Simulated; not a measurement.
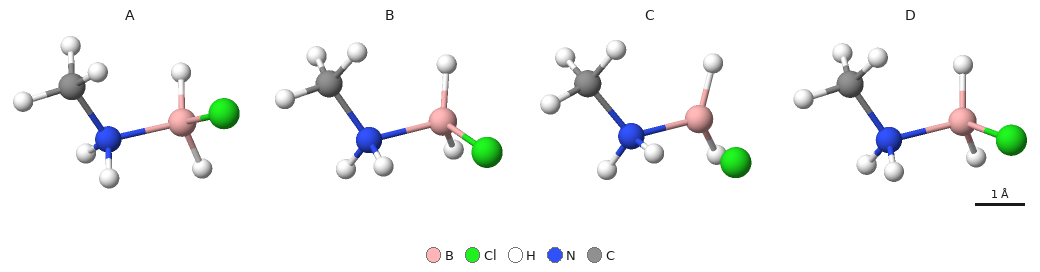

4 geometries from one relaxation of CH7BClN (started from a transition state, displaced along its imaginary mode), in shuffled order. Style: ball-and-stick. Shown from a free direction.

The calculation used an electronic-structure code, RKS PBE0-D4/def2-TZVP. Settings: force threshold 0.005 eV/Å; at most 200 steps.

Question: Put them in the order of the run, from the start to the converged end.

Answer: C, B, D, A. They are steps 0, 3, 5, 13, at +145.8 kJ/mol, +22.4 kJ/mol, +7.20 kJ/mol relative to the last. The energy falls by 145.8 kJ/mol in 13 geometry steps. Largest force component: 6.7 eV/Å at the start, 0.00086 eV/Å at the end. The atom that moves furthest after the best rigid fit is the Cl atom (1.05 Å). Largest moves by element: Cl 1.05 Å, H 0.74 Å, B 0.20 Å, C 0.19 Å, N 0.11 Å. Among the contacts that change: Cl–H 1.840 → 2.810 Å, B–Cl 2.320 → 1.859 Å, Cl–N 2.632 → 2.763 Å, H–N 0.919 → 1.018 Å. New bonds form: B–Cl (2.32 → 1.86 Å). Among the angles between lasting bonds that change: B–N–H 85.7° → 107.1°, H–B–H 123.8° → 115.1°, H–B–N 114.4° → 105.9°.

Cost: the PBE0-D4/def2-TZVP run behind this (11 atoms in its input) took 36 s of wall time on 4 threads of Arm Neoverse V1. The command was `dft run in.yaml --threads 4 --pin off --events-out ev --progress --plain --max-ram 9574MiB`. The host was shared with other jobs. The program was a development build.
